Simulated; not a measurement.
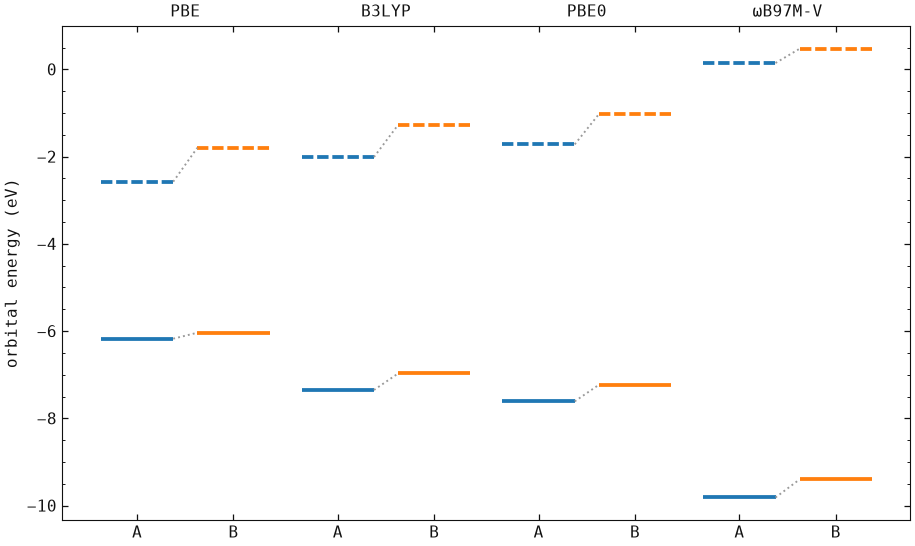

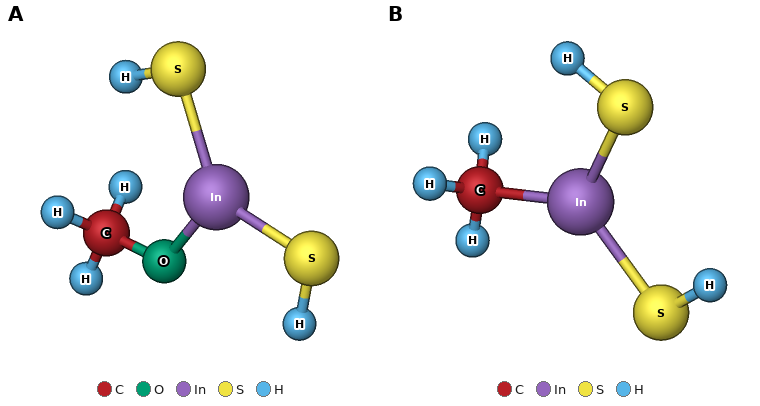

One change: A, CH₅InOS₂ (SMILES C[O][In]([SH])[SH]), becomes B, CH₅InS₂ (SMILES [CH3][In]([SH])[SH]). CH₃O (bound through O) on In is replaced by CH₃. HOMO (solid) and LUMO (dashed) computed in def2-TZVPP at PBE0-D4/def2-TZVP geometries, both minima by their frequencies, gas phase. Empty levels above zero depend strongly on the basis.

What does the change do to HOMO and LUMO?

Answer. PBE: the HOMO rises by 0.14 eV, the LUMO rises by 0.78 eV, and the separation goes from 3.60 to 4.24 eV. B3LYP: the HOMO rises by 0.38 eV, the LUMO rises by 0.74 eV, and the separation goes from 5.34 to 5.70 eV. PBE0: the HOMO rises by 0.38 eV, the LUMO rises by 0.69 eV, and the separation goes from 5.89 to 6.20 eV. ωB97M-V: the HOMO rises by 0.41 eV, the LUMO rises by 0.33 eV, and the separation goes from 9.96 to 9.87 eV.

Do the functionals agree on the effect?

Answer. They agree on the direction for both levels; the HOMO shift lies between 0.14 and 0.41 eV and the LUMO shift between 0.33 and 0.78 eV, while the separations themselves differ by up to 6.4 eV between functionals.

Note: core potentials past krypton; spin-orbit coupling is left out, and with In it can shift these values; one conformer of each flexible molecule.
